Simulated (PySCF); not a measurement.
**Geometry relaxation, with input and output: Si$_{4}$H$_{9}$ClO$_{2}$ (part 1 of 2)**

System: Si$_{4}$H$_{9}$ClO$_{2}$, SMILES [SiH3]O[Si]([SiH3])(Cl)O[SiH3].
Method: PBE0-D3(BJ)/def2-SVP geometry optimisation, gas phase (PySCF 2.14.0).

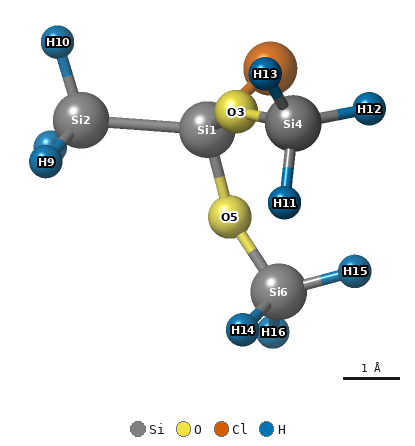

Fig. 1: The starting structure (ball-and-stick view, seen at a tilt; atoms are numbered from 1 in the order of the input).

**The input**
```
{"job": {"xc": "PBE0", "basis": "def2-SVP", "d3": "d3bj", "grid": 2, "kind": "geom", "shake": 0.01}, "charge": 0, "multiplicity": 1}
Si     0.127420    -0.515387     0.921944
Si    -0.224986    -2.725131     0.527572
O      1.334455     0.002731     0.000018
Si     2.095182     1.140792    -0.919063
O     -1.225962     0.309710     0.454364
Si    -1.963879     1.566958    -0.274333
Cl     0.515513     0.137296     2.786084
H     -1.430339    -3.207693     1.162883
H     -0.336411    -3.025833    -0.882458
H      0.882590    -3.536131     1.060824
H      1.142625     1.442992    -2.009392
H      2.323881     2.325241    -0.093241
H      3.253392     0.471633    -1.352161
H     -2.006752     1.239851    -1.690799
H     -1.216500     2.783304    -0.024940
H     -3.281682     1.578352     0.354844
```

The first line tells a small driver script what to run in PySCF; the rest is the geometry in Å.

Machine: 1 CPU thread, shared host.

Command:
```bash
OMP_NUM_THREADS=1 python <driver script> task.json out
```

**Output**
```
step   0  E = -1772.79818518  max force = 0.032265
step   1  E = -1772.81489861  max force = 0.010213
step   2  E = -1772.81556351  max force = 0.002306
step   3  E = -1772.81577189  max force = 0.001360
step   4  E = -1772.81596385  max force = 0.002989
step   5  E = -1772.81606897  max force = 0.002224
step   6  E = -1772.81615296  max force = 0.000833
step   7  E = -1772.81623442  max force = 0.001389
step   8  E = -1772.81635796  max force = 0.002558
step   9  E = -1772.81664468  max force = 0.003851
step  10  E = -1772.81684151  max force = 0.003599
step  11  E = -1772.81697883  max force = 0.002024
step  12  E = -1772.81705210  max force = 0.000934
step  13  E = -1772.81707420  max force = 0.000863
step  14  E = -1772.81712786  max force = 0.002268
step  15  E = -1772.81715945  max force = 0.002013
step  16  E = -1772.81717226  max force = 0.000968
step  17  E = -1772.81718645  max force = 0.000619
step  18  E = -1772.81718965  max force = 0.000759
step  19  E = -1772.81719036  max force = 0.002056
step  20  E = -1772.81721955  max force = 0.001569
step  21  E = -1772.81726628  max force = 0.000618
step  22  E = -1772.81728243  max force = 0.001125
step  23  E = -1772.81729456  max force = 0.000904
step  24  E = -1772.81732209  max force = 0.000534
step  25  E = -1772.81733281  max force = 0.000492
step  26  E = -1772.81734245  max force = 0.000184
optimisation converged
```

**Trajectory as extended XYZ (Å, eV, eV/Å), 27 frames, from step=0 to step=26**
```
16
Properties=species:S:1:pos:R:3:forces:R:3 step=0 energy=-48240.29575
Si    0.1274   -0.5154    0.9219   -1.2789   0.8204  -0.6454
Si   -0.2250   -2.7251    0.5276    0.4611  -0.3749   0.5685
O     1.3345    0.0027    0.0000    0.8415  -0.2984  -0.2877
Si    2.0952    1.1408   -0.9191   -1.5947   0.0976   0.4476
O    -1.2260    0.3097    0.4544    0.6169  -1.1628   0.5861
Si   -1.9639    1.5670   -0.2743   -0.2385  -0.4804   0.2436
Cl    0.5155    0.1373    2.7861    0.2275   0.0067   1.2252
H    -1.4303   -3.2077    1.1629   -0.8688  -0.2031   0.4827
H    -0.3364   -3.0258   -0.8825   -0.0375   0.0538  -1.0097
H     0.8826   -3.5361    1.0608    0.4069  -0.1822   0.1606
H     1.1426    1.4430   -2.0094    0.0488   0.2722  -0.3821
H     2.3239    2.3252   -0.0932    0.2832   0.5415   0.1687
H     3.2534    0.4716   -1.3522    1.6591  -0.4575  -0.7648
H    -2.0067    1.2398   -1.6908   -0.1963   0.1329  -0.8247
H    -1.2165    2.7833   -0.0249    0.3457   0.8627   0.0374
H    -3.2817    1.5783    0.3548   -0.6761   0.3716  -0.0060
16
Properties=species:S:1:pos:R:3:forces:R:3 step=1 energy=-48240.75055
Si    0.1119   -0.5146    0.9107   -0.0173   0.2913   0.0913
Si   -0.2240   -2.7804    0.5988    0.1384  -0.1615   0.1820
O     1.3676   -0.0287   -0.0238    0.1900   0.0079  -0.0714
Si    2.1379    1.1285   -0.9429   -0.5252   0.0622   0.2231
O    -1.2538    0.2751    0.4614   -0.1736   0.1017  -0.0705
Si   -2.0317    1.5507   -0.2752    0.0466  -0.1725   0.1285
Cl    0.5223    0.0280    2.8741   -0.0212  -0.1230  -0.1623
H    -1.4672   -3.2339    1.2708   -0.1663  -0.0021   0.0724
H    -0.3380   -3.0241   -0.8622   -0.0242  -0.0079  -0.1742
H     0.9157   -3.5760    1.1395    0.0682   0.0070  -0.0053
H     1.2421    1.5157   -2.0741    0.0208   0.0188  -0.0134
H     2.4242    2.3318   -0.1149    0.0379   0.0475   0.0284
H     3.3791    0.5480   -1.4591    0.3979  -0.1649  -0.1669
H    -2.1115    1.2994   -1.7389   -0.0133  -0.0142  -0.0827
H    -1.2836    2.8128   -0.0354    0.0688   0.1059   0.0154
H    -3.4008    1.6582    0.2955   -0.0276   0.0038   0.0057
16
Properties=species:S:1:pos:R:3:forces:R:3 step=2 energy=-48240.76864
Si    0.1029   -0.5133    0.8910   -0.0437   0.1186   0.0307
Si   -0.2240   -2.7943    0.6095    0.0250  -0.0806   0.0662
O     1.3668   -0.0324   -0.0381    0.0717  -0.0136  -0.0668
Si    2.1437    1.1343   -0.9351   -0.0895   0.0191   0.0700
O    -1.2678    0.2775    0.4504   -0.0203   0.0040  -0.0251
Si   -2.0428    1.5540   -0.2814    0.0298  -0.0187   0.0269
Cl    0.5249    0.0096    2.8510   -0.0184  -0.0594  -0.0563
H    -1.4714   -3.2354    1.3018   -0.0084   0.0215  -0.0005
H    -0.3526   -3.0519   -0.8573   -0.0139  -0.0107  -0.0047
H     0.9321   -3.5725    1.1479    0.0070   0.0266  -0.0161
H     1.2517    1.5699   -2.0518    0.0091   0.0002  -0.0007
H     2.4625    2.3136   -0.0788    0.0157  -0.0058  -0.0016
H     3.3915    0.5433   -1.4846    0.0332  -0.0114  -0.0181
H    -2.1409    1.2971   -1.7477   -0.0050   0.0034  -0.0003
H    -1.2790    2.8170   -0.0540    0.0051   0.0032  -0.0034
H    -3.4072    1.6740    0.3017    0.0027   0.0037  -0.0003
16
Properties=species:S:1:pos:R:3:forces:R:3 step=3 energy=-48240.77431
Si    0.0944   -0.5202    0.8704   -0.0237   0.0187  -0.0138
Si   -0.2262   -2.8108    0.6216   -0.0140   0.0037  -0.0034
O     1.3614   -0.0397   -0.0570    0.0000  -0.0453  -0.0490
Si    2.1386    1.1464   -0.9247    0.0699   0.0210   0.0033
O    -1.2751    0.2759    0.4355    0.0225  -0.0415  -0.0070
Si   -2.0374    1.5586   -0.2956    0.0088   0.0445  -0.0146
Cl    0.5241   -0.0140    2.8288   -0.0102  -0.0120   0.0260
H    -1.4678   -3.2373    1.3364    0.0268   0.0122  -0.0069
H    -0.3729   -3.0946   -0.8408   -0.0087  -0.0151   0.0343
H     0.9441   -3.5677    1.1580   -0.0011   0.0141  -0.0049
H     1.2371    1.6407   -2.0086   -0.0050  -0.0020   0.0012
H     2.4998    2.2865   -0.0320    0.0009  -0.0114  -0.0044
H     3.3710    0.5551   -1.5233   -0.0627   0.0254   0.0244
H    -2.1537    1.2969   -1.7605   -0.0010   0.0031   0.0157
H    -1.2520    2.8125   -0.0823   -0.0085  -0.0176  -0.0037
H    -3.3950    1.7024    0.2984    0.0059   0.0022   0.0029
16
Properties=species:S:1:pos:R:3:forces:R:3 step=4 energy=-48240.77954
Si    0.0832   -0.5358    0.8371    0.0116  -0.0492  -0.0501
Si   -0.2323   -2.8350    0.6395   -0.0337   0.0672  -0.0612
O     1.3509   -0.0546   -0.0919   -0.0575  -0.0800  -0.0201
Si    2.1269    1.1682   -0.9061    0.1537   0.0358  -0.0487
O    -1.2819    0.2704    0.4089    0.0301  -0.0716  -0.0004
Si   -2.0201    1.5657   -0.3234   -0.0098   0.0805  -0.0334
Cl    0.5211   -0.0486    2.7957    0.0019   0.0346   0.0923
H    -1.4577   -3.2382    1.3948    0.0390  -0.0023  -0.0008
H    -0.4112   -3.1707   -0.8087   -0.0026  -0.0119   0.0445
H     0.9589   -3.5593    1.1734   -0.0062  -0.0029   0.0071
H     1.2001    1.7641   -1.9149   -0.0105  -0.0027   0.0033
H     2.5632    2.2300    0.0476   -0.0119  -0.0099  -0.0043
H     3.3174    0.5877   -1.5985   -0.0970   0.0343   0.0485
H    -2.1652    1.2955   -1.7843    0.0025  -0.0001   0.0186
H    -1.1981    2.8000   -0.1329   -0.0156  -0.0221  -0.0001
H    -3.3648    1.7513    0.2880    0.0061   0.0002   0.0047
16
Properties=species:S:1:pos:R:3:forces:R:3 step=5 energy=-48240.78240
Si    0.0770   -0.5472    0.8112    0.0272  -0.0394  -0.0373
Si   -0.2382   -2.8484    0.6500   -0.0236   0.0614  -0.0578
O     1.3433   -0.0680   -0.1219   -0.0654  -0.0779  -0.0042
Si    2.1223    1.1819   -0.8932    0.1143   0.0363  -0.0403
O    -1.2855    0.2645    0.3867    0.0156  -0.0627  -0.0145
Si   -2.0081    1.5706   -0.3439   -0.0131   0.0619  -0.0138
Cl    0.5179   -0.0640    2.7717    0.0072   0.0439   0.0793
H    -1.4458   -3.2347    1.4403    0.0252  -0.0081   0.0070
H    -0.4442   -3.2272   -0.7826   -0.0007  -0.0029   0.0244
H     0.9665   -3.5514    1.1813   -0.0049  -0.0102   0.0077
H     1.1761    1.8548   -1.8333   -0.0057  -0.0018   0.0026
H     2.6177    2.1761    0.1028   -0.0120  -0.0041  -0.0012
H     3.2704    0.6140   -1.6585   -0.0584   0.0173   0.0332
H    -2.1671    1.3002   -1.8028    0.0036  -0.0016   0.0094
H    -1.1665    2.7917   -0.1601   -0.0122  -0.0114   0.0028
H    -3.3453    1.7777    0.2767    0.0028  -0.0008   0.0027
16
Properties=species:S:1:pos:R:3:forces:R:3 step=6 energy=-48240.78468
Si    0.0745   -0.5519    0.7927    0.0230   0.0035   0.0116
Si   -0.2429   -2.8511    0.6547   -0.0015   0.0199  -0.0167
O     1.3396   -0.0796   -0.1454   -0.0428  -0.0424  -0.0099
Si    2.1282    1.1837   -0.8888    0.0230   0.0200   0.0065
O    -1.2882    0.2593    0.3685    0.0017  -0.0312  -0.0394
Si   -2.0071    1.5746   -0.3528   -0.0079   0.0152   0.0194
Cl    0.5153   -0.0581    2.7546    0.0061   0.0291   0.0218
H    -1.4338   -3.2279    1.4725    0.0019  -0.0079   0.0111
H    -0.4703   -3.2587   -0.7649   -0.0026   0.0054  -0.0052
H     0.9694   -3.5443    1.1823   -0.0007  -0.0094   0.0005
H     1.1736    1.9080   -1.7811   -0.0011   0.0010   0.0009
H     2.6640    2.1299    0.1318   -0.0042   0.0014   0.0021
H     3.2418    0.6206   -1.6991    0.0034  -0.0057  -0.0030
H    -2.1550    1.3200   -1.8150    0.0029  -0.0008  -0.0025
H    -1.1702    2.7941   -0.1476    0.0000   0.0033   0.0032
H    -3.3484    1.7720    0.2618   -0.0012  -0.0012  -0.0006
16
Properties=species:S:1:pos:R:3:forces:R:3 step=7 energy=-48240.78690
Si    0.0722   -0.5532    0.7746    0.0099   0.0415   0.0714
Si   -0.2481   -2.8505    0.6606    0.0148  -0.0254   0.0280
O     1.3354   -0.0932   -0.1708   -0.0052   0.0025  -0.0296
Si    2.1399    1.1780   -0.8882   -0.0547  -0.0025   0.0509
O    -1.2920    0.2535    0.3471   -0.0123  -0.0019  -0.0592
Si   -2.0119    1.5794   -0.3568    0.0029  -0.0244   0.0424
Cl    0.5149   -0.0360    2.7342    0.0016   0.0072  -0.0382
H    -1.4204   -3.2198    1.5072   -0.0146  -0.0041   0.0076
H    -0.4998   -3.2797   -0.7474   -0.0051   0.0117  -0.0247
H     0.9718   -3.5383    1.1789    0.0024  -0.0042  -0.0090
H     1.1827    1.9542   -1.7330    0.0027   0.0027  -0.0006
H     2.7173    2.0747    0.1534    0.0053   0.0039   0.0027
H     3.2180    0.6156   -1.7406    0.0452  -0.0192  -0.0309
H    -2.1253    1.3586   -1.8271    0.0014   0.0018  -0.0097
H    -1.1964    2.8031   -0.1025    0.0089   0.0118   0.0025
H    -3.3679    1.7441    0.2347   -0.0034  -0.0014  -0.0037
16
Properties=species:S:1:pos:R:3:forces:R:3 step=8 energy=-48240.79026
Si    0.0664   -0.5537    0.7449   -0.0059   0.0696   0.1315
Si   -0.2568   -2.8500    0.6743    0.0259  -0.0643   0.0676
O     1.3251   -0.1152   -0.2149    0.0400   0.0479  -0.0536
Si    2.1593    1.1648   -0.8868   -0.1109  -0.0279   0.0822
O    -1.3002    0.2438    0.3091   -0.0298   0.0189  -0.0701
Si   -2.0214    1.5871   -0.3624    0.0170  -0.0515   0.0533
Cl    0.5175    0.0073    2.6949   -0.0045  -0.0160  -0.0921
H    -1.3986   -3.2072    1.5665   -0.0252   0.0016  -0.0010
H    -0.5509   -3.3063   -0.7162   -0.0070   0.0167  -0.0347
H     0.9772   -3.5303    1.1700    0.0044   0.0026  -0.0181
H     1.2053    2.0293   -1.6457    0.0070   0.0032  -0.0021
H     2.8093    1.9716    0.1846    0.0150   0.0035   0.0015
H     3.1776    0.6090   -1.8113    0.0652  -0.0232  -0.0479
H    -2.0668    1.4333   -1.8448    0.0001   0.0052  -0.0127
H    -1.2481    2.8150   -0.0153    0.0130   0.0149   0.0022
H    -3.4046    1.6921    0.1775   -0.0042  -0.0013  -0.0060
16
Properties=species:S:1:pos:R:3:forces:R:3 step=9 energy=-48240.79806
Si    0.0456   -0.5481    0.6621   -0.0304   0.1006   0.1980
Si   -0.2777   -2.8422    0.7117    0.0400  -0.1064   0.1172
O     1.2887   -0.1638   -0.3387    0.1181   0.1160  -0.0907
Si    2.2182    1.1172   -0.8806   -0.1714  -0.0569   0.1109
O    -1.3288    0.2227    0.2053   -0.0571   0.0376  -0.0651
Si   -2.0589    1.6067   -0.3715    0.0375  -0.0763   0.0517
Cl    0.5274    0.1288    2.5747   -0.0139  -0.0496  -0.1567
H    -1.3348   -3.1626    1.7156   -0.0385   0.0069  -0.0151
H    -0.6840   -3.3589   -0.6278   -0.0092   0.0186  -0.0388
H     0.9938   -3.5030    1.1359    0.0041   0.0116  -0.0278
H     1.3171    2.1978   -1.3855    0.0134   0.0010  -0.0046
H     3.0495    1.6510    0.2346    0.0284  -0.0026  -0.0038
H     3.0732    0.6170   -1.9837    0.0691  -0.0210  -0.0616
H    -1.9295    1.6478   -1.8563   -0.0022   0.0094  -0.0118
H    -1.4128    2.8153    0.2175    0.0162   0.0120   0.0053
H    -3.4967    1.5649    0.0109   -0.0041  -0.0010  -0.0072
16
Properties=species:S:1:pos:R:3:forces:R:3 step=10 energy=-48240.80342
Si    0.0099   -0.5172    0.5299   -0.0388   0.1024   0.1754
Si   -0.2965   -2.8036    0.7528    0.0463  -0.1063   0.1336
O     1.2239   -0.1998   -0.5296    0.1423   0.1254  -0.0576
Si    2.3259    1.0164   -0.8706   -0.1851  -0.0471   0.1024
O    -1.3816    0.2088    0.0546   -0.0603   0.0310  -0.0373
Si   -2.1486    1.6316   -0.3601    0.0417  -0.0626   0.0231
Cl    0.5428    0.3171    2.3707   -0.0077  -0.0731  -0.1638
H    -1.2219   -3.0634    1.8956   -0.0435   0.0076  -0.0259
H    -0.8571   -3.3945   -0.4973   -0.0080   0.0147  -0.0321
H     1.0199   -3.4408    1.0610   -0.0004   0.0151  -0.0287
H     1.6056    2.3229   -0.9686    0.0227  -0.0076  -0.0136
H     3.3455    1.0946    0.2124    0.0343  -0.0067  -0.0164
H     2.9596    0.6878   -2.1713    0.0500  -0.0099  -0.0526
H    -1.8122    1.9775   -1.7713   -0.0041   0.0132  -0.0076
H    -1.7094    2.7349    0.5422    0.0122   0.0031   0.0074
H    -3.6155    1.4183   -0.2260   -0.0016   0.0008  -0.0063
16
Properties=species:S:1:pos:R:3:forces:R:3 step=11 energy=-48240.80715
Si    0.0058   -0.5126    0.5229   -0.0117   0.0607   0.1041
Si   -0.2970   -2.8018    0.7639    0.0215  -0.0500   0.0706
O     1.2175   -0.1984   -0.5425    0.0813   0.0789  -0.0381
Si    2.3321    1.0060   -0.8743   -0.0851  -0.0453   0.0386
O    -1.3878    0.2052    0.0405   -0.0456  -0.0145  -0.0232
Si   -2.1569    1.6314   -0.3531    0.0281  -0.0123   0.0145
Cl    0.5487    0.3448    2.3451   -0.0052  -0.0469  -0.0839
H    -1.2262   -3.0607    1.9042   -0.0236   0.0089  -0.0212
H    -0.8625   -3.3839   -0.4894    0.0001   0.0061  -0.0128
H     1.0206   -3.4400    1.0618   -0.0013   0.0121  -0.0125
H     1.6373    2.3268   -0.9485    0.0053  -0.0018  -0.0056
H     3.3692    1.0503    0.1946    0.0154  -0.0039  -0.0091
H     2.9523    0.6865   -2.1868    0.0206   0.0002  -0.0188
H    -1.7873    2.0261   -1.7435   -0.0032   0.0057  -0.0009
H    -1.7503    2.7090    0.5951    0.0032   0.0018   0.0021
H    -3.6249    1.4016   -0.2657    0.0001   0.0002  -0.0037
16
Properties=species:S:1:pos:R:3:forces:R:3 step=12 energy=-48240.80915
Si   -0.0017   -0.5042    0.5048    0.0192   0.0003  -0.0040
Si   -0.2970   -2.7944    0.7785   -0.0072   0.0150  -0.0103
O     1.2058   -0.1962   -0.5704   -0.0091   0.0092   0.0043
Si    2.3467    0.9849   -0.8818    0.0190  -0.0117  -0.0297
O    -1.4002    0.1988    0.0135   -0.0216  -0.0480  -0.0044
Si   -2.1725    1.6328   -0.3398    0.0054   0.0367   0.0040
Cl    0.5520    0.3827    2.3034    0.0054  -0.0018   0.0127
H    -1.2306   -3.0441    1.9168   -0.0030   0.0037  -0.0069
H    -0.8673   -3.3759   -0.4741    0.0094  -0.0061   0.0058
H     1.0238   -3.4278    1.0682   -0.0005   0.0013   0.0099
H     1.6956    2.3291   -0.8981   -0.0032   0.0015   0.0022
H     3.4122    0.9588    0.1602   -0.0027  -0.0004   0.0007
H     2.9360    0.6950   -2.2182   -0.0091   0.0049   0.0140
H    -1.7529    2.1071   -1.6910    0.0006  -0.0012   0.0031
H    -1.8202    2.6637    0.6800   -0.0035  -0.0022  -0.0023
H    -3.6393    1.3804   -0.3279    0.0011  -0.0010   0.0009
16
Properties=species:S:1:pos:R:3:forces:R:3 step=13 energy=-48240.80975
Si   -0.0036   -0.5034    0.5022    0.0244  -0.0140  -0.0364
Si   -0.2954   -2.7936    0.7823   -0.0114   0.0251  -0.0274
O     1.2031   -0.1944   -0.5746   -0.0345  -0.0099   0.0193
Si    2.3468    0.9820   -0.8890    0.0378   0.0013  -0.0356
O    -1.4042    0.1942    0.0080   -0.0138  -0.0444   0.0006
Si   -2.1732    1.6332   -0.3335    0.0003   0.0381   0.0027
Cl    0.5488    0.3870    2.2978    0.0092   0.0118   0.0315
H    -1.2408   -3.0401    1.9113    0.0016   0.0011  -0.0009
H    -0.8535   -3.3796   -0.4737    0.0106  -0.0076   0.0073
H     1.0245   -3.4227    1.0845   -0.0011  -0.0015   0.0151
H     1.7025    2.3295   -0.8971   -0.0038   0.0015   0.0038
H     3.4196    0.9473    0.1455   -0.0063   0.0005   0.0027
H     2.9278    0.6947   -2.2297   -0.0128   0.0037   0.0152
H    -1.7374    2.1289   -1.6719    0.0019  -0.0021   0.0028
H    -1.8349    2.6486    0.7063   -0.0033  -0.0024  -0.0020
H    -3.6398    1.3792   -0.3441    0.0011  -0.0012   0.0014
```

Cost: the PBE0-D3(BJ)/def2-SVP geometry optimisation behind this (16 atoms in its input) took 8.4 min on one thread of Intel Xeon Platinum 8488C, with a peak memory of 0.85 GiB. The machine was shared with other jobs, which can slow a run.
